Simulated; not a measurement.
C2H2FNaZn

```xyz
7

C    -0.8775   -0.5615    0.0911
C     0.0338   -0.6317   -0.7557
F    -3.7181   -0.8684   -0.5793
Na   -2.9419   -0.5205    1.2717
Zn   -2.1322   -0.9200   -1.6164
H     0.8804   -0.6779   -1.4248
H    -2.0705   -1.1569   -3.1448
```

Geometry: r2SCAN-D4/def2-SVP.

Computed with isolated molecule in a Gaussian basis; Kohn-Sham density functional theory, functional PBE0.

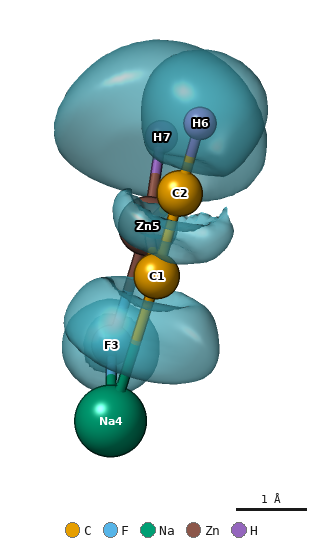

Figure 1. Isosurface of the electron localisation function at 0.8 (cyan), seen at an oblique angle. Only the valence region is drawn (cores and ρ < 0.01 e/Å³ removed).

Question: Where are the electrons localised?

Answer: At this value the surface marks out one region between bonded C–C atoms (shared pairs), two regions around hydrogen nuclei, one region wrapped around C (its valence shell) and one region wrapped around F (its valence shell).


C–C (1.25 Å): the ELF peaks at about 0.90 between the atoms: a short, multiple covalent bond. Zn–F (1.90 Å): the ELF peaks at about 0.85 in the valence shell of F, 0.5 Å from its nucleus, and is about 0.10 at the midpoint.

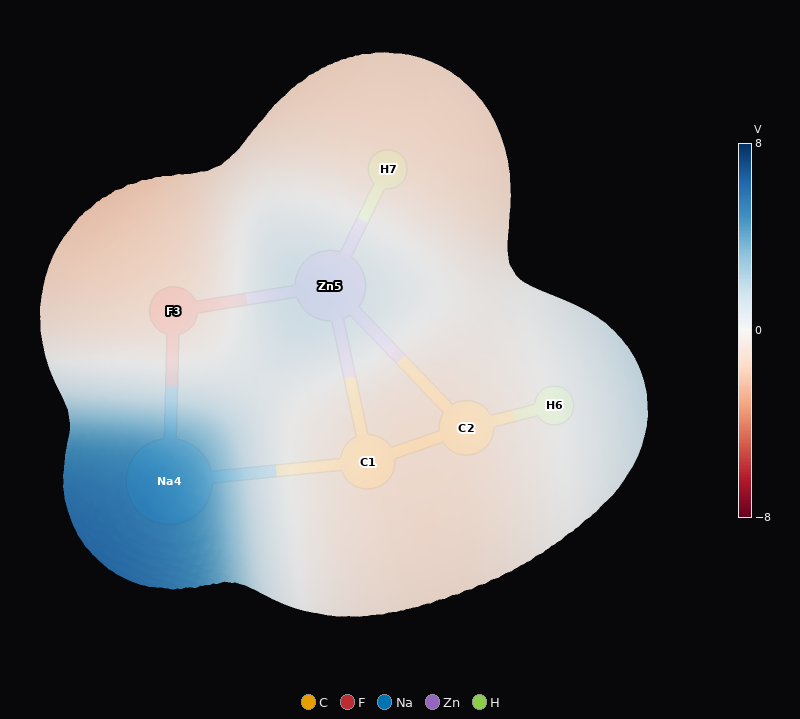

Figure 2. The molecular electrostatic potential painted on the density surface at 0.002 e/bohr³, seen across its widest extent; the colour scale runs from red (negative) to blue (positive).

Question: Describe the electrostatic potential map.

Answer: The most negative region (about −1.9 V) lies over F3, the most positive (about +6.0 V) over Na4.

Question: What dipole moment does the calculation give?

Answer: Its dipole moment is 5.77 D.

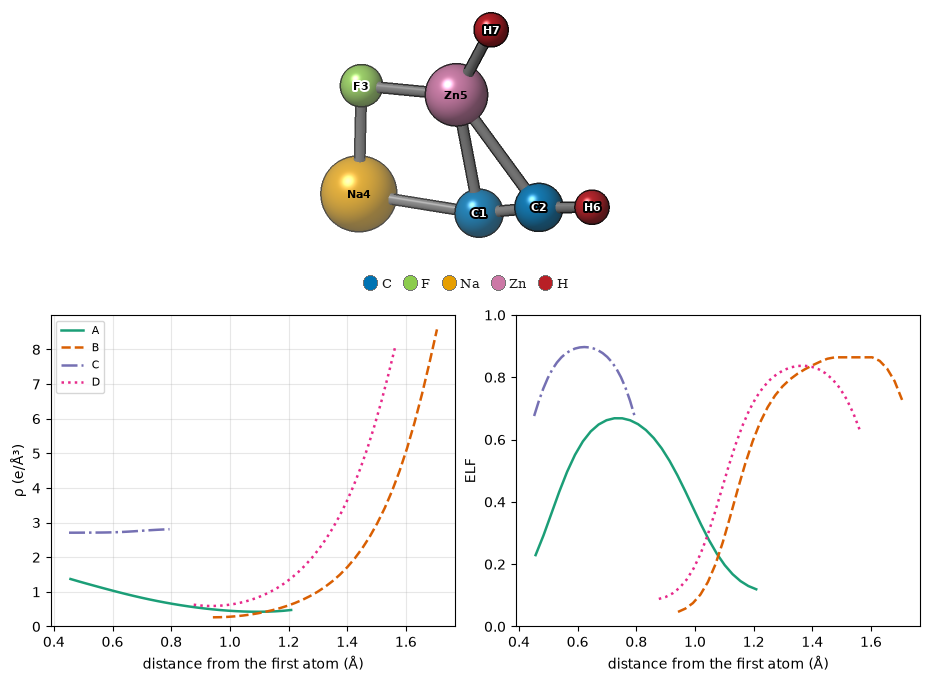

Figure 3. Total electron density and ELF along straight lines between neighbouring atoms. The curves leave out the atomic cores. The structure is drawn too.

Question: Which curve belongs to which contact (C–C, C–Zn, Na–F and Zn–F)? The first atom named is at distance zero.

Answer: Curve A: C–Zn (2.15 Å): ρ is about 0.43 e/Å³ halfway; the ELF peaks at about 0.65 in the valence shell of C, 0.7 Å from its nucleus, and is about 0.25 at the midpoint. Curve B: Na–F (2.04 Å): ρ at the midpoint is about 0.29 e/Å³; the ELF peaks at about 0.85 in the valence shell of F, 0.6 Å from its nucleus, and is about 0.10 at the midpoint; an ionic contact with no shared pair. Curve C: C–C (1.25 Å): ρ at the midpoint is about 2.7 e/Å³; the ELF peaks at about 0.90 between the atoms; a short, multiple covalent bond. Curve D: Zn–F (1.90 Å): ρ at the midpoint is about 0.59 e/Å³; the ELF peaks at about 0.85 in the valence shell of F, 0.5 Å from its nucleus, and is about 0.10 at the midpoint.

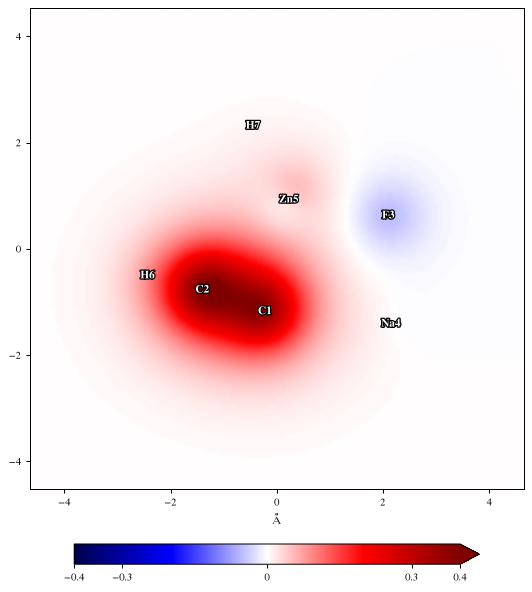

Figure 4. The HOMO−1 on a plane 0.8 Å above the molecular plane (values in Å⁻³ᐟ²; the overall sign is arbitrary).

Question: What is the character of this orbital?

Answer: Its weight (Hirshfeld) is mainly on C2 (about 45 %), C1 (about 40 %) and Zn5 (about 5 %); it changes sign across the molecular plane (π type); π-bonding across C1–C2. Its energy is −7.83 eV.

The run behind this (7 atoms in its input) took 11 s of wall time on 2 threads of Arm Neoverse V1. Command: `dft run input.yaml --threads 2 --pin off --max-ram 4350MiB --events-out events.jsonl --progress --plain --runs-dir runs`. The host was shared, and the program was a development build.
